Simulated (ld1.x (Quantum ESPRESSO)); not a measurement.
**A PAW potential for cobalt, from input to tests**

Do these settings give a usable potential? It is generated, then checked for transferability, scattering, ghosts and hardness.

Program: ld1.x (Quantum ESPRESSO) 7.5. Reference atom: LDA (PW92), scalar-relativistic, spherical and spin-unpolarised. All values are calculated.

## (1) The design

The settings as typed:

```
element                 : cobalt (Co, Z = 27)
type                    : PAW
frozen core             : [Ne]
valence charge          : 17
reference configuration : 3s2 3p6 3d7 4s2 4p0
partial waves           : 3s (bound): rcut 1.05, rcutus 1.10 bohr; 4s (bound): rcut 1.05, rcutus 1.10 bohr; 3p (bound): rcut 1.15, rcutus 1.30 bohr; 4p (bound, empty): rcut 1.15, rcutus 1.30 bohr; 3d (bound): rcut 0.75, rcutus 1.05 bohr; 3d channel at 1.4 Ry: rcut 0.75, rcutus 1.05 bohr; 4f channel at -0.15 Ry: rcut 1.00, rcutus 1.10 bohr
local potential         : all-electron potential smoothed inside 1.30 bohr (lloc = -2)
core correction         : Bessel-smoothed model core inside 1.05 bohr
augmentation charge     : PSQ, inside the norm-conserving radii
```

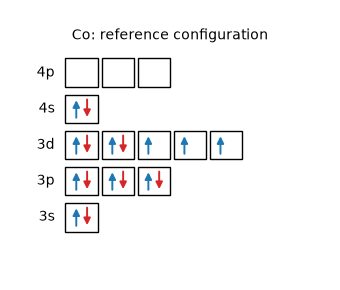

The outer shells as boxes. The arrows follow Hund's rule for the drawing; the calculation itself is spin-unpolarised.

## (2) Generating the potential

The input, Co.in:

```
 &input
   title='Co', zed=27., rel=1, dft='PW', iswitch=3,
   config='[Ar] 3d7 4s2 4p0 4f-2',
   nld=4, rlderiv=1.40, eminld=-9.0, emaxld=5.0, deld=0.04
 /
 &inputp
   pseudotype=3, lpaw=.true., tm=.true., lloc=-2, rcloc=1.30,
   nlcc=.true., new_core_ps=.true., rcore=1.05,
   which_augfun='PSQ', rmatch_augfun_nc=.true.,
   file_pseudopw='Co.UPF', file_wfcaegen='ae.wfc', file_wfcncgen='nc.wfc', file_beta='beta', file_chi='chi', file_wfcusgen='us.wfc'
 /
7
3S  1  0   2.00   0.00  1.05  1.10  0.0
4S  2  0   2.00   0.00  1.05  1.10  0.0
3P  2  1   6.00   0.00  1.15  1.30  0.0
4P  3  1   0.00   0.00  1.15  1.30  0.0
3D  3  2   7.00   0.00  0.75  1.05  0.0
3D  3  2   0.00   1.40  0.75  1.05  0.0
4F  4  3  -2.00  -0.15  1.00  1.10  0.0
 &test
   configts(1)='3s2 3p6 3d7 4s2 4p0'
 /
```

Command:

```sh
$ ld1.x < Co.in > Co.out
```

What the program wrote to Co.out (without the banner and most projector matrices):

```text
     Program LD1 v.7.5

     !!!!!!!!!!!!!!!!!!! WARNING !!!!!!!!!!!!!!!!!!!!!!!
     Message from routine ld1_readin:
     US requires at least two energies per channel 4F
     !!!!!!!!!!!!!!!!!!!!!!!!!!!!!!!!!!!!!!!!!!!!!!!!!!!
     --------------------------- All-electron run ----------------------------

     Co
     scalar relativistic calculation

     atomic number is 27.00
     dft =PW   lsd =0 sic =0 latt =0  beta=0.20 tr2=1.0E-14
     Exchange-correlation= PW
                           (   1   4   0   0   0   0   0)
     mesh =1193 r(mesh) =  99.89935 a.u. xmin = -7.00 dx = 0.01250
     1 Ry =  13.60569312 eV, c = 137.03599908

     n l     nl                  e(Ry)          e(Ha)          e(eV)
     1 0     1S 1( 2.00)      -556.8791      -278.4396     -7576.7263
     2 0     2S 1( 2.00)       -65.9344       -32.9672      -897.0829
     2 1     2P 1( 6.00)       -56.5530       -28.2765      -769.4428
     3 0     3S 1( 2.00)        -7.4875        -3.7438      -101.8728
     3 1     3P 1( 6.00)        -4.8153        -2.4077       -65.5155
     3 2     3D 1( 7.00)        -0.6219        -0.3109        -8.4612
     4 0     4S 1( 2.00)        -0.4170        -0.2085        -5.6737
     4 1     4P 1( 0.00)        -0.1019        -0.0509        -1.3864

     final scf error:  1.4E-15 reached in  26 iterations

     Etot =   -2781.554957 Ry,   -1390.777478 Ha,  -37844.983144 eV

     Ekin =    2816.198605 Ry,    1408.099303 Ha,   38316.333993 eV
     Encl =   -6668.366426 Ry,   -3334.183213 Ha,  -90727.747225 eV
     Eh   =    1184.410190 Ry,     592.205095 Ha,   16114.721579 eV
     Exc  =    -113.797326 Ry,     -56.898663 Ha,   -1548.291491 eV

     normalization and overlap integrals

     s(1S/1S) =  1.000000  <r> =   0.0563  <r2> =    0.0043  r(max) =   0.0370
     s(2S/2S) =  1.000000  <r> =   0.2560  <r2> =    0.0774  r(max) =   0.2131
     s(2P/2P) =  1.000000  <r> =   0.2252  <r2> =    0.0623  r(max) =   0.1723
     s(3S/3S) =  1.000000  <r> =   0.7752  <r2> =    0.6947  r(max) =   0.6731
     s(3P/3P) =  1.000000  <r> =   0.8170  <r2> =    0.7892  r(max) =   0.6816
     s(3D/3D) =  1.000000  <r> =   1.0710  <r2> =    1.5558  r(max) =   0.6648
     s(4S/4S) =  1.000000  <r> =   2.8691  <r2> =    9.6068  r(max) =   2.2914
     s(4P/4P) =  1.000000  <r> =   4.2681  <r2> =   22.0003  r(max) =   3.2113

     ------------------------ End of All-electron run ------------------------

     --------------------- Generating PAW atomic setup --------------------

      Generating local potential from pseudized AE potential:
      Matching radius rcloc =   1.3000
      Enforcing V''(0)=0 (lloc=-2)

      Local pseudo, rcloc= 1.289 Estimated cut-off energy=    19.12 Ry

      Computing core charge for nlcc:

       r > 1.06 : true rho core
      Core charge pseudized with two Bessel functions
      Integrated core pseudo-charge :   0.02
      Wfc-us  3S rcutus= 1.110  Estimated cut-off energy=    42.35 Ry
      Wfc-us  4S rcutus= 1.110  Estimated cut-off energy=    81.03 Ry
      Wfc-us  3P rcutus= 1.289  Estimated cut-off energy=    50.30 Ry
      Wfc-us  4P rcutus= 1.289  Estimated cut-off energy=    92.73 Ry
      Wfc-us  3D rcutus= 1.056  Estimated cut-off energy=   102.30 Ry
      Wfc-us  3D rcutus= 1.056  Estimated cut-off energy=   114.30 Ry
      Wfc-us  4F rcutus= 1.110  Estimated cut-off energy=   113.00 Ry

     Required augmentation: PSQ   radius:    1.300000

     Q pseudized with Bessel functions
     Expected ecutrho=     910.6849 due to l1=  2   l2=  3

     Estimated PAW energy = -371.314046 Ryd

     The PAW screened D coefficients
    -1.31755    -0.21312     0.00000     0.00000     0.00000     0.00000
     0.00000
    -0.21312    -0.10809     0.00000     0.00000     0.00000     0.00000
     0.00000
     0.00000     0.00000    -4.82719    -0.81322     0.00000     0.00000
     0.00000
     0.00000     0.00000    -0.81322    -0.36163     0.00000     0.00000
     0.00000
     0.00000     0.00000     0.00000     0.00000    -4.26334    -2.79525
     0.00000
     0.00000     0.00000     0.00000     0.00000    -2.79525    -1.81625
     0.00000
     0.00000     0.00000     0.00000     0.00000     0.00000     0.00000
    -0.47585

     The PAW descreened D coefficients (US)
    -4.59952    -1.37984     0.00000     0.00000     0.00000     0.00000
     0.00000
    -1.37984    -0.47474     0.00000     0.00000     0.00000     0.00000
     0.00000
     0.00000     0.00000    -0.72403    -0.94098     0.00000     0.00000
     0.00000
     0.00000     0.00000    -0.94098    -0.59776     0.00000     0.00000
     0.00000
     0.00000     0.00000     0.00000     0.00000    -2.02958    -1.10188
     0.00000
     0.00000     0.00000     0.00000     0.00000    -1.10188    -0.53583
     0.00000
     0.00000     0.00000     0.00000     0.00000     0.00000     0.00000
    -0.38452

     ------------------- End of pseudopotential generation -------------------

     [... the all-electron block is printed once more ...]


     Computing logarithmic derivative in   1.39855
     Computing logarithmic derivative in   1.39855
     Computing the partial wave expansion
     R is outside the sphere for l=    0 j= 0.00
     R is outside the sphere for l=    0 j= 0.00
     R is outside the sphere for l=    1 j= 0.00
     R is outside the sphere for l=    1 j= 0.00
     R is outside the sphere for l=    2 j= 0.00
     R is outside the sphere for l=    2 j= 0.00
     R is outside the sphere for l=    3 j= 0.00

     ---------------------- Testing the pseudopotential ----------------------

     Co
     scalar relativistic calculation

     atomic number is 27.00   valence charge is 17.00
     dft = SLA  PW   NOGX NOGC   lsd =0 sic =0 latt =0  beta=0.20 tr2=1.0E-14
     mesh =1193 r(mesh) =  99.89935 xmin = -7.00 dx = 0.01250

     n l     nl             e AE (Ry)        e PS (Ry)    De AE-PS (Ry)
     1 0     3S   1( 2.00)       -7.48751       -7.48746       -0.00005
     2 1     3P   1( 6.00)       -4.81530       -4.81526       -0.00004
     3 2     3D   1( 7.00)       -0.62189       -0.62186       -0.00003
     2 0     4S   1( 2.00)       -0.41701       -0.41700       -0.00001
     3 1     4P   1( 0.00)       -0.10190       -0.10189       -0.00000

     eps = 3.9E-16  iter =  6

     Etot =   -2781.554957 Ry,   -1390.777478 Ha,  -37844.983144 eV
     Etotps =  -371.314051 Ry,    -185.657025 Ha,   -5051.985027 eV

     Ekin =     328.756493 Ry,     164.378247 Ha,    4472.959962 eV
     Encl =    -837.466835 Ry,    -418.733417 Ha,  -11394.316753 eV
     Ehrt =     251.193767 Ry,     125.596883 Ha,    3417.665304 eV
     Ecxc =    -113.797476 Ry,     -56.898738 Ha,   -1548.293539 eV
     (Ecc =      -0.008548 Ry,      -0.004274 Ha,      -0.116297 eV)

     ---------------------- End of pseudopotential test ----------------------
```

Run time: 2.6 s. Hardware: 1 thread, shared host. (Generation and the later configuration tests together.)

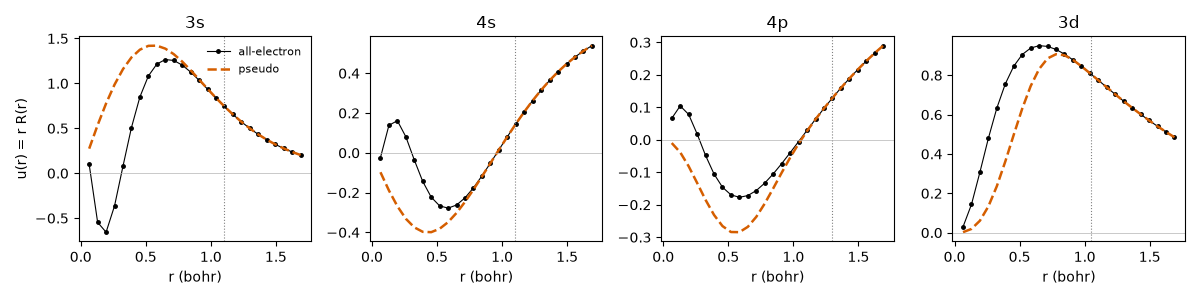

Bound waves of the atom and their pseudo partners (3s, 4s, 4p, 3d), with the matching radii dotted. The curves join 26 sampled radii, too few to resolve the innermost nodes.

[end of part 1 of 2]
